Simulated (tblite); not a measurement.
C₂H₆Si₂: geometry relaxation

- system: C₂H₆Si₂ (1070-76-4)
- method: GFN2-xTB geometry optimisation, gas phase (tblite 0.8.0)

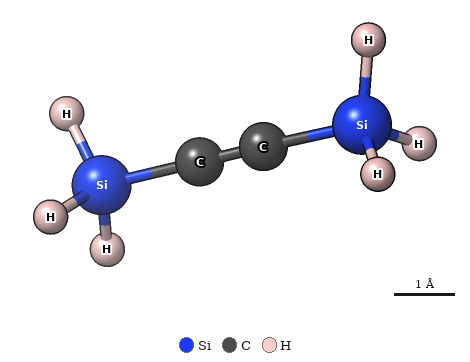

Figure 1. The input geometry (ball-and-stick view, seen at a tilt). Bond lengths as drawn: C–C 1.19 Å, C–Si 1.84 to 1.86 Å and H–Si 1.45 to 1.51 Å.

## The input
```
{"job": {"kind": "relax", "xc": "GFN2-xTB", "basis": "xTB"}, "charge": 0, "multiplicity": 1}
Si     2.415700    -0.402200     0.238300
C      0.589800    -0.062200     0.239000
C     -0.582100     0.117300     0.276000
Si    -2.401000     0.422500     0.283300
H      2.721200    -1.709200     0.873000
H      2.823000    -0.438000    -1.160600
H      3.121800     0.720000     0.866400
H     -3.020200    -0.132500    -0.922500
H     -2.647900     1.845500     0.455300
H     -3.002500    -0.351800     1.435400
```

The first line tells a small driver script what to run in tblite; the rest is the geometry in Å.

Run as:
```bash
OMP_NUM_THREADS=1 python <driver script> task.json out
```

## The program's output
```
step      E/eV     max force
  0    -291.80638    2.962
  1    -291.69827    5.519
  2    -291.86550    0.590
  3    -291.87210    0.182
  4    -291.87549    0.213
  5    -291.87966    0.238
  6    -291.88430    0.272
  7    -291.88699    0.139
  8    -291.88765    0.055
  9    -291.88785    0.042
 10    -291.88803    0.044
 11    -291.88829    0.054
 12    -291.88853    0.042
 13    -291.88868    0.029
 14    -291.88877    0.024
 15    -291.88881    0.014
 16    -291.88883    0.011
 17    -291.88885    0.013
 18    -291.88887    0.016
 19    -291.88890    0.017
 20    -291.88893    0.014
 21    -291.88896    0.012
 22    -291.88897    0.009
```

## Trajectory as extended XYZ (Å, eV, eV/Å), 23 frames, from step=0 to step=22
```
10
Properties=species:S:1:pos:R:3:forces:R:3 step=0 energy=-291.80638
Si    2.4157   -0.4022    0.2383   -0.0080  -0.1280   0.0320
C     0.5898   -0.0622    0.2390    2.9120  -0.5400   0.0670
C    -0.5821    0.1173    0.2760   -2.6420   0.4420   0.0070
Si   -2.4010    0.4225    0.2833   -0.4950  -0.6480   0.6060
H     2.7212   -1.7092    0.8730   -0.1390   0.3550  -0.0660
H     2.8230   -0.4380   -1.1606    0.0460  -0.0640  -0.2080
H     3.1218    0.7200    0.8664   -0.0680  -0.0730   0.1260
H    -3.0202   -0.1325   -0.9225    0.0850   0.1030  -0.1030
H    -2.6479    1.8455    0.4553   -0.0140   0.1670  -0.0350
H    -3.0025   -0.3518    1.4354    0.3240   0.3850  -0.4260
10
Properties=species:S:1:pos:R:3:forces:R:3 step=1 energy=-291.69827
Si    2.4156   -0.4041    0.2388    0.8780  -0.1870  -0.0600
C     0.6314   -0.0699    0.2399   -5.3680   0.7800   0.2650
C    -0.6198    0.1236    0.2761    5.4510  -0.8420  -0.1840
Si   -2.4081    0.4132    0.2919   -1.0900  -0.1820   0.3520
H     2.7192   -1.7041    0.8721   -0.0970   0.2430  -0.0180
H     2.8236   -0.4389   -1.1635    0.0510  -0.0650  -0.1550
H     3.1208    0.7190    0.8682   -0.0490  -0.0770   0.1190
H    -3.0190   -0.1310   -0.9239    0.0590   0.0930  -0.0860
H    -2.6481    1.8479    0.4548   -0.0150   0.0150  -0.0410
H    -2.9979   -0.3463    1.4293    0.1800   0.2220  -0.1920
10
Properties=species:S:1:pos:R:3:forces:R:3 step=2 energy=-291.86550
Si    2.4203   -0.4053    0.2385    0.1690  -0.0230  -0.0870
C     0.6070   -0.0666    0.2415   -0.5710   0.0100   0.1480
C    -0.5946    0.1197    0.2751    0.5800  -0.0830  -0.0600
Si   -2.4147    0.4113    0.2947   -0.2740  -0.2100   0.2590
H     2.7185   -1.7023    0.8719   -0.0870   0.1960   0.0020
H     2.8240   -0.4394   -1.1647    0.0460  -0.0630  -0.1500
H     3.1204    0.7185    0.8691   -0.0430  -0.0640   0.1230
H    -3.0186   -0.1304   -0.9246    0.0550   0.0840  -0.0900
H    -2.6482    1.8482    0.4545   -0.0110  -0.0090  -0.0390
H    -2.9965   -0.3445    1.4276    0.1350   0.1620  -0.1070
10
Properties=species:S:1:pos:R:3:forces:R:3 step=3 energy=-291.87210
Si    2.4224   -0.4056    0.2372    0.0480   0.0360  -0.1120
C     0.6042   -0.0674    0.2437    0.0990  -0.0930   0.1210
C    -0.5914    0.1194    0.2743   -0.1320   0.0190  -0.0310
Si   -2.4187    0.4075    0.2992   -0.0630  -0.0920   0.1000
H     2.7170   -1.6990    0.8719   -0.0710   0.1440   0.0220
H     2.8247   -0.4404   -1.1672    0.0430  -0.0600  -0.1310
H     3.1197    0.7174    0.8711   -0.0360  -0.0570   0.1180
H    -3.0176   -0.1290   -0.9260    0.0550   0.0810  -0.0680
H    -2.6484    1.8482    0.4539   -0.0090  -0.0520  -0.0370
H    -2.9941   -0.3417    1.4257    0.0660   0.0730   0.0180
10
Properties=species:S:1:pos:R:3:forces:R:3 step=4 energy=-291.87549
Si    2.4244   -0.4051    0.2345   -0.0200   0.0710  -0.1220
C     0.6037   -0.0694    0.2470    0.1620  -0.0950   0.1010
C    -0.5914    0.1194    0.2733   -0.2090   0.0220  -0.0170
Si   -2.4220    0.4041    0.3030    0.0620   0.0080  -0.0380
H     2.7151   -1.6949    0.8723   -0.0550   0.0960   0.0350
H     2.8259   -0.4420   -1.1707    0.0390  -0.0540  -0.1130
H     3.1187    0.7159    0.8741   -0.0270  -0.0470   0.1070
H    -3.0162   -0.1269   -0.9279    0.0520   0.0760  -0.0470
H    -2.6486    1.8473    0.4529   -0.0100  -0.0730  -0.0320
H    -2.9919   -0.3391    1.4252    0.0050  -0.0040   0.1240
10
Properties=species:S:1:pos:R:3:forces:R:3 step=5 energy=-291.87966
Si    2.4268   -0.4030    0.2286   -0.0870   0.0890  -0.1070
C     0.6032   -0.0733    0.2533    0.1200  -0.0710   0.0640
C    -0.5923    0.1193    0.2717   -0.1520   0.0010   0.0010
Si   -2.4249    0.4002    0.3066    0.1570   0.0860  -0.1570
H     2.7115   -1.6877    0.8736   -0.0340   0.0440   0.0410
H     2.8281   -0.4451   -1.1776    0.0310  -0.0400  -0.0820
H     3.1169    0.7130    0.8803   -0.0170  -0.0310   0.0830
H    -3.0133   -0.1226   -0.9313    0.0450   0.0630  -0.0260
H    -2.6492    1.8445    0.4511   -0.0150  -0.0700  -0.0230
H    -2.9890   -0.3362    1.4274   -0.0480  -0.0720   0.2060
10
Properties=species:S:1:pos:R:3:forces:R:3 step=6 energy=-291.88430
Si    2.4283   -0.3988    0.2191   -0.1240   0.0750  -0.0580
C     0.6022   -0.0792    0.2626    0.0460  -0.0290   0.0050
C    -0.5936    0.1188    0.2696   -0.0380  -0.0300   0.0220
Si   -2.4261    0.3968    0.3086    0.1760   0.0970  -0.1830
H     2.7062   -1.6776    0.8759   -0.0140   0.0030   0.0300
H     2.8316   -0.4498   -1.1879    0.0140  -0.0180  -0.0360
H     3.1143    0.7088    0.8897   -0.0110  -0.0140   0.0400
H    -3.0087   -0.1159   -0.9361    0.0320   0.0400  -0.0120
H    -2.6502    1.8398    0.4483   -0.0200  -0.0340  -0.0100
H    -2.9862   -0.3336    1.4340   -0.0620  -0.0900   0.2010
10
Properties=species:S:1:pos:R:3:forces:R:3 step=7 energy=-291.88699
Si    2.4275   -0.3946    0.2113   -0.0890   0.0320  -0.0060
C     0.6014   -0.0838    0.2693    0.0020   0.0020  -0.0390
C    -0.5941    0.1177    0.2685    0.0330  -0.0460   0.0320
Si   -2.4244    0.3953    0.3075    0.1000   0.0380  -0.0880
H     2.7021   -1.6700    0.8780   -0.0060  -0.0030   0.0090
H     2.8343   -0.4535   -1.1960   -0.0030   0.0010   0.0050
H     3.1121    0.7054    0.8971   -0.0130  -0.0060   0.0020
H    -3.0048   -0.1104   -0.9399    0.0210   0.0180  -0.0140
H    -2.6513    1.8360    0.4460   -0.0200   0.0080  -0.0030
H    -2.9849   -0.3328    1.4417   -0.0240  -0.0430   0.1020
10
Properties=species:S:1:pos:R:3:forces:R:3 step=8 energy=-291.88765
Si    2.4258   -0.3931    0.2095   -0.0330   0.0040   0.0080
C     0.6014   -0.0848    0.2701    0.0030   0.0070  -0.0450
C    -0.5938    0.1166    0.2688    0.0220  -0.0410   0.0290
Si   -2.4224    0.3956    0.3060    0.0310  -0.0030  -0.0080
H     2.7010   -1.6684    0.8786   -0.0090   0.0080  -0.0020
H     2.8348   -0.4543   -1.1976   -0.0090   0.0060   0.0170
H     3.1114    0.7045    0.8988   -0.0170  -0.0040  -0.0080
H    -3.0036   -0.1089   -0.9410    0.0190   0.0120  -0.0180
H    -2.6519    1.8353    0.4455   -0.0160   0.0150  -0.0030
H    -2.9850   -0.3333    1.4450    0.0090  -0.0030   0.0300
10
Properties=species:S:1:pos:R:3:forces:R:3 step=9 energy=-291.88785
Si    2.4248   -0.3929    0.2096    0.0020  -0.0060   0.0060
C     0.6016   -0.0847    0.2691    0.0050   0.0050  -0.0400
C    -0.5934    0.1156    0.2695    0.0030  -0.0340   0.0250
Si   -2.4212    0.3958    0.3054   -0.0030  -0.0130   0.0220
H     2.7008   -1.6683    0.8787   -0.0110   0.0110  -0.0040
H     2.8347   -0.4542   -1.1973   -0.0090   0.0060   0.0160
H     3.1110    0.7044    0.8987   -0.0180  -0.0030  -0.0060
H    -3.0031   -0.1085   -0.9414    0.0210   0.0110  -0.0170
H    -2.6523    1.8356    0.4454   -0.0120   0.0080  -0.0040
H    -2.9850   -0.3336    1.4461    0.0220   0.0140   0.0020
10
Properties=species:S:1:pos:R:3:forces:R:3 step=10 energy=-291.88803
Si    2.4239   -0.3928    0.2098    0.0260  -0.0110   0.0020
C     0.6019   -0.0845    0.2674    0.0040   0.0030  -0.0330
C    -0.5931    0.1142    0.2706   -0.0140  -0.0260   0.0200
Si   -2.4203    0.3957    0.3053   -0.0260  -0.0120   0.0340
H     2.7004   -1.6679    0.8786   -0.0120   0.0080  -0.0010
H     2.8343   -0.4540   -1.1967   -0.0070   0.0050   0.0100
H     3.1103    0.7043    0.8984   -0.0160   0.0020  -0.0030
H    -3.0023   -0.1080   -0.9421    0.0240   0.0120  -0.0110
H    -2.6529    1.8360    0.4453   -0.0070  -0.0020  -0.0050
H    -2.9845   -0.3336    1.4472    0.0280   0.0220  -0.0140
10
Properties=species:S:1:pos:R:3:forces:R:3 step=11 energy=-291.88829
Si    2.4232   -0.3927    0.2097    0.0430  -0.0120  -0.0030
C     0.6023   -0.0844    0.2645   -0.0030   0.0000  -0.0220
C    -0.5929    0.1113    0.2726   -0.0290  -0.0140   0.0120
Si   -2.4194    0.3954    0.3057   -0.0420  -0.0040   0.0330
H     2.6994   -1.6670    0.8786   -0.0100  -0.0040   0.0050
H     2.8338   -0.4538   -1.1960   -0.0010   0.0040  -0.0020
H     3.1089    0.7040    0.8984   -0.0100   0.0110   0.0030
H    -3.0003   -0.1068   -0.9435    0.0260   0.0120   0.0000
H    -2.6540    1.8363    0.4449   -0.0010  -0.0170  -0.0050
H    -2.9832   -0.3331    1.4488    0.0270   0.0240  -0.0210
10
Properties=species:S:1:pos:R:3:forces:R:3 step=12 energy=-291.88853
Si    2.4231   -0.3925    0.2093    0.0360  -0.0080  -0.0050
C     0.6026   -0.0844    0.2614   -0.0120  -0.0020  -0.0120
C    -0.5931    0.1080    0.2749   -0.0300  -0.0030   0.0040
Si   -2.4191    0.3949    0.3066   -0.0380   0.0070   0.0170
H     2.6979   -1.6658    0.8789   -0.0050  -0.0190   0.0110
H     2.8334   -0.4536   -1.1958    0.0060   0.0030  -0.0150
H     3.1070    0.7037    0.8988   -0.0030   0.0210   0.0080
H    -2.9976   -0.1050   -0.9451    0.0250   0.0090   0.0100
H    -2.6552    1.8361    0.4443    0.0040  -0.0220  -0.0030
H    -2.9812   -0.3320    1.4504    0.0170   0.0160  -0.0150
10
Properties=species:S:1:pos:R:3:forces:R:3 step=13 energy=-291.88868
Si    2.4236   -0.3925    0.2087    0.0130  -0.0020  -0.0030
C     0.6024   -0.0847    0.2591   -0.0140  -0.0040  -0.0060
C    -0.5937    0.1055    0.2765   -0.0190   0.0030  -0.0010
Si   -2.4196    0.3946    0.3076   -0.0170   0.0120  -0.0010
H     2.6967   -1.6651    0.8793   -0.0010  -0.0260   0.0130
H     2.8333   -0.4536   -1.1961    0.0120   0.0020  -0.0200
H     3.1056    0.7039    0.8994    0.0010   0.0240   0.0080
H    -2.9951   -0.1033   -0.9462    0.0190   0.0040   0.0120
H    -2.6560    1.8355    0.4437    0.0050  -0.0160   0.0000
H    -2.9795   -0.3310    1.4516    0.0030   0.0040  -0.0020
10
Properties=species:S:1:pos:R:3:forces:R:3 step=14 energy=-291.88877
Si    2.4241   -0.3925    0.2083   -0.0060   0.0000  -0.0010
C     0.6021   -0.0849    0.2579   -0.0100  -0.0060  -0.0040
C    -0.5943    0.1044    0.2773   -0.0070   0.0040  -0.0040
Si   -2.4202    0.3946    0.3081    0.0010   0.0090  -0.0070
H     2.6960   -1.6652    0.8798    0.0000  -0.0220   0.0100
H     2.8335   -0.4535   -1.1967    0.0130   0.0020  -0.0160
H     3.1049    0.7043    0.9000    0.0000   0.0200   0.0040
H    -2.9935   -0.1025   -0.9465    0.0130  -0.0010   0.0080
H    -2.6563    1.8349    0.4434    0.0030  -0.0030   0.0020
H    -2.9786   -0.3304    1.4522   -0.0060  -0.0040   0.0080
10
Properties=species:S:1:pos:R:3:forces:R:3 step=15 energy=-291.88881
Si    2.4243   -0.3925    0.2081   -0.0120   0.0000   0.0010
C     0.6017   -0.0851    0.2574   -0.0040  -0.0070  -0.0030
C    -0.5947    0.1041    0.2775    0.0030   0.0040  -0.0040
Si   -2.4205    0.3948    0.3082    0.0090   0.0030  -0.0040
H     2.6958   -1.6657    0.8802   -0.0010  -0.0120   0.0040
H     2.8339   -0.4534   -1.1973    0.0110   0.0020  -0.0070
H     3.1047    0.7050    0.9002   -0.0040   0.0120  -0.0010
H    -2.9926   -0.1021   -0.9464    0.0070  -0.0040   0.0010
H    -2.6564    1.8346    0.4434    0.0010   0.0060   0.0030
H    -2.9783   -0.3302    1.4524   -0.0090  -0.0050   0.0090
10
Properties=species:S:1:pos:R:3:forces:R:3 step=16 energy=-291.88883
Si    2.4242   -0.3926    0.2082   -0.0080  -0.0020   0.0010
C     0.6014   -0.0853    0.2570    0.0000  -0.0070  -0.0020
C    -0.5950    0.1040    0.2775    0.0060   0.0040  -0.0050
Si   -2.4205    0.3950    0.3082    0.0070  -0.0010   0.0020
H     2.6957   -1.6664    0.8805   -0.0030  -0.0020  -0.0010
H     2.8342   -0.4533   -1.1976    0.0090   0.0020   0.0010
H     3.1045    0.7056    0.9002   -0.0080   0.0040  -0.0040
H    -2.9920   -0.1022   -0.9463    0.0050  -0.0050  -0.0030
H    -2.6563    1.8346    0.4434    0.0000   0.0100   0.0040
H    -2.9784   -0.3302    1.4526   -0.0080  -0.0030   0.0060
10
Properties=species:S:1:pos:R:3:forces:R:3 step=17 energy=-291.88885
Si    2.4240   -0.3928    0.2083   -0.0010  -0.0030  -0.0010
C     0.6013   -0.0855    0.2566    0.0020  -0.0080  -0.0010
C    -0.5950    0.1041    0.2775    0.0060   0.0040  -0.0040
Si   -2.4204    0.3951    0.3083    0.0020  -0.0020   0.0070
H     2.6956   -1.6669    0.8806   -0.0040   0.0050  -0.0040
H     2.8346   -0.4531   -1.1977    0.0070   0.0020   0.0070
H     3.1042    0.7062    0.9001   -0.0110  -0.0010  -0.0060
H    -2.9916   -0.1023   -0.9463    0.0040  -0.0050  -0.0040
H    -2.6563    1.8348    0.4436    0.0000   0.0080   0.0030
H    -2.9786   -0.3303    1.4528   -0.0050   0.0000   0.0020
10
Properties=species:S:1:pos:R:3:forces:R:3 step=18 energy=-291.88887
Si    2.4238   -0.3929    0.2083    0.0070  -0.0030  -0.0030
C     0.6012   -0.0859    0.2560    0.0040  -0.0070   0.0000
C    -0.5950    0.1041    0.2774    0.0040   0.0040  -0.0040
Si   -2.4203    0.3952    0.3085   -0.0040  -0.0020   0.0090
H     2.6953   -1.6674    0.8807   -0.0050   0.0100  -0.0060
H     2.8352   -0.4529   -1.1977    0.0050   0.0010   0.0110
H     3.1035    0.7068    0.8999   -0.0130  -0.0050  -0.0070
H    -2.9908   -0.1024   -0.9463    0.0030  -0.0040  -0.0020
H    -2.6563    1.8352    0.4437    0.0010   0.0030   0.0030
H    -2.9788   -0.3303    1.4532   -0.0030   0.0030  -0.0030
10
Properties=species:S:1:pos:R:3:forces:R:3 step=19 energy=-291.88890
Si    2.4236   -0.3932    0.2082    0.0130  -0.0030  -0.0050
C     0.6011   -0.0868    0.2552    0.0040  -0.0060   0.0010
C    -0.5949    0.1041    0.2773   -0.0010   0.0040  -0.0020
Si   -2.4201    0.3953    0.3090   -0.0090   0.0010   0.0080
H     2.6948   -1.6678    0.8808   -0.0040   0.0130  -0.0060
H     2.8362   -0.4526   -1.1976    0.0040   0.0000   0.0130
H     3.1023    0.7075    0.8995   -0.0140  -0.0080  -0.0060
H    -2.9896   -0.1026   -0.9465    0.0030  -0.0020   0.0030
H    -2.6563    1.8357    0.4441    0.0020  -0.0040   0.0020
H    -2.9792   -0.3303    1.4537    0.0000   0.0060  -0.0080
10
Properties=species:S:1:pos:R:3:forces:R:3 step=20 energy=-291.88893
Si    2.4235   -0.3936    0.2080    0.0120  -0.0010  -0.0050
C     0.6010   -0.0881    0.2544    0.0030  -0.0040   0.0010
C    -0.5947    0.1043    0.2770   -0.0050   0.0030   0.0000
Si   -2.4200    0.3955    0.3097   -0.0090   0.0040   0.0030
H     2.6940   -1.6680    0.8808   -0.0020   0.0110  -0.0060
H     2.8376   -0.4523   -1.1974    0.0040  -0.0020   0.0110
H     3.1004    0.7083    0.8990   -0.0110  -0.0080  -0.0040
H    -2.9880   -0.1029   -0.9466    0.0030   0.0010   0.0080
H    -2.6562    1.8362    0.4445    0.0030  -0.0110   0.0020
H    -2.9797   -0.3302    1.4544    0.0020   0.0080  -0.0110
10
Properties=species:S:1:pos:R:3:forces:R:3 step=21 energy=-291.88896
Si    2.4236   -0.3939    0.2075    0.0040   0.0000  -0.0040
C     0.6009   -0.0893    0.2538    0.0000  -0.0010   0.0000
C    -0.5946    0.1046    0.2767   -0.0050   0.0010   0.0030
Si   -2.4201    0.3956    0.3104   -0.0030   0.0040  -0.0030
H     2.6933   -1.6679    0.8808    0.0020   0.0070  -0.0030
H     2.8389   -0.4521   -1.1971    0.0050  -0.0030   0.0060
H     3.0986    0.7087    0.8985   -0.0070  -0.0050  -0.0010
H    -2.9865   -0.1031   -0.9466    0.0010   0.0020   0.0110
H    -2.6561    1.8365    0.4449    0.0020  -0.0120   0.0020
H    -2.9802   -0.3299    1.4548    0.0020   0.0070  -0.0100
10
Properties=species:S:1:pos:R:3:forces:R:3 step=22 energy=-291.88897
Si    2.4237   -0.3940    0.2072   -0.0040   0.0010  -0.0020
C     0.6008   -0.0899    0.2536   -0.0020   0.0010  -0.0020
C    -0.5946    0.1048    0.2765   -0.0030  -0.0010   0.0040
Si   -2.4201    0.3957    0.3107    0.0030   0.0020  -0.0050
H     2.6930   -1.6676    0.8807    0.0040   0.0020  -0.0010
H     2.8397   -0.4521   -1.1969    0.0060  -0.0030   0.0000
H     3.0976    0.7088    0.8984   -0.0040  -0.0010   0.0020
H    -2.9858   -0.1032   -0.9464   -0.0010   0.0010   0.0080
H    -2.6560    1.8364    0.4451    0.0010  -0.0080   0.0020
H    -2.9804   -0.3296    1.4549    0.0010   0.0050  -0.0070
```

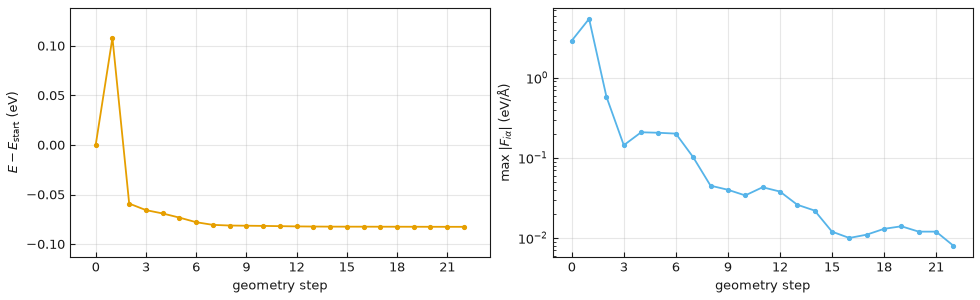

Figure 2. Progress of the relaxation, step by step (steps are counted from 0).

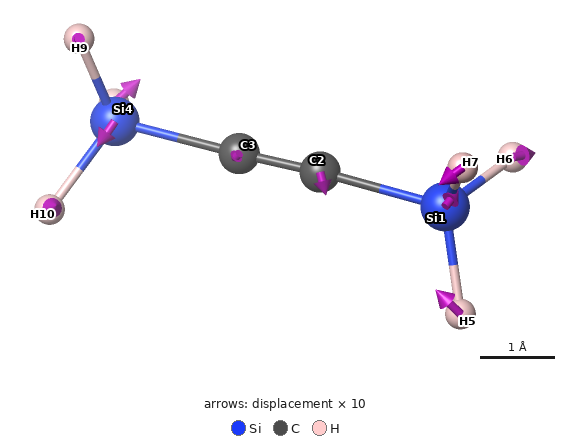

Figure 3. The starting structure with the displacements as pink arrows, magnified 10 times (ball-and-stick view, seen at a tilt). The two geometries are laid on each other by the best rigid fit. The atom that moves furthest after the best rigid fit is H8 (0.051 Å). Largest moves by element: H 0.051 Å, Si 0.043 Å, C 0.033 Å. Among the contacts that change: Si4–H10 1.513 → 1.466 Å, C2–C3 1.186 → 1.211 Å, Si1–H5 1.485 → 1.466 Å, Si4–H9 1.454 → 1.466 Å. Among the angles that change: H8–Si4–H10 105.4° → 110.7°, H6–Si1–H7 107.2° → 110.6°, H8–Si4–H9 113.3° → 110.5°. The energy falls by 0.083 eV in 22 geometry steps. Largest force component: 2.9 eV/Å at the start, 0.008 eV/Å at the end. (Atoms are counted from 1 in the order of the input.)

## Results in brief

- outcome: converged
- total energy: −291.8890 eV
- hardware: 1 CPU thread, shared host
- peak memory: 0.19 GiB

Time and hardware: the GFN2-xTB geometry optimisation behind this (10 atoms in its input) took 0.15 s of wall time on one thread of Intel Xeon Platinum 8259CL. The machine was shared with other jobs, which can slow a run.
